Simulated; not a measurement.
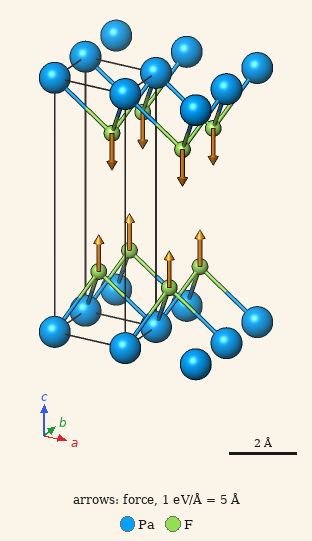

Starting geometry of solid PaF$_{2}$ (built on the CdI2 type) with the computed forces as orange arrows. The picture is a ball-and-stick view of the cell of the calculation, repeated 2 × 2 × 1 with one cell outlined, seen slightly off an axis.

Case: volume × 0.980.

Theory: DFT PBEsol, scalar-relativistic, plane waves, PAW.

Input file:
```yaml
crystal:
  lattice:
    - [3.1219955718, 0.0, 0.0]
    - [-1.5609977859, 2.7037274757, 0.0]
    - [0.0, 0.0, 7.8187925836]
  atoms:
    - { symbol: Pa, position: [0.0, 0.0, 0.0], spin: 0.18 }
    - { symbol: F, position: [0.3333333333, 0.6666666667, 0.2036640005] }
    - { symbol: F, position: [0.6666666667, 0.3333333333, 0.7963359995] }
basis:
  ecutwfc: 420
  ecutrho_ratio: 4
kpoints:
  mp_grid: { grid: [12, 12, 4] }
hamiltonian:
  xc: pbesol
scf:
  occupations: { method: gaussian, width: 0.05 }
output:
  forces: true
  stress: true
  eigenvalues: true
  populations: true
magnetization:
  spin_polarized: true
relax:
  f_tol: 0.01
  max_steps: 40
  cell: { stress_tol: 0.1, fix: [volume] }
```

Command:
```bash
dft run input.yaml --threads 4 --pin off --max-ram 4096MiB --backend cpu --events-out ev --progress --plain --runs-dir out
```

### Is this structure relaxed? If not, where do the atoms go?

It isn't relaxed: the largest force vector, on F atoms, is 0.23 eV/Å. The atoms end up moving mostly along the starting forces (cosine between the two patterns 1.00). The largest moves relative to the cell, 0.032 Å, are those of F2 and F3. F2 goes along +c. Pa stays in place. The drawn cell changes at constant volume: a = b 3.122 → 3.143 Å (+0.7 %), c 7.819 → 7.713 Å (−1.4 %). Among the contacts that change: Pa1–Pa1 3.122 → 3.143 Å, Pa1–F2 2.405 → 2.422 Å. The space group stays P-3m1 (No. 164). The energy falls by 2.6 meV per atom in 4 accepted moves (6 points after the start). Largest force component: 0.23 eV/Å at the start, 0.00032 eV/Å at the end. Pressure: 1.87 GPa at the start and 0.00 GPa at the end. The SCF was repeated twice at an unchanged geometry on a basis and grid sized afresh for the cell, which shifted the energy by 0.1 meV per atom at most.

The PBEsol fixed-volume relaxation behind this (3 atoms in its input) took 52 s of wall time on 4 threads of Arm Neoverse N1, with a peak memory of 0.54 GiB. The host was shared, so the time is rough. The program was a development build.
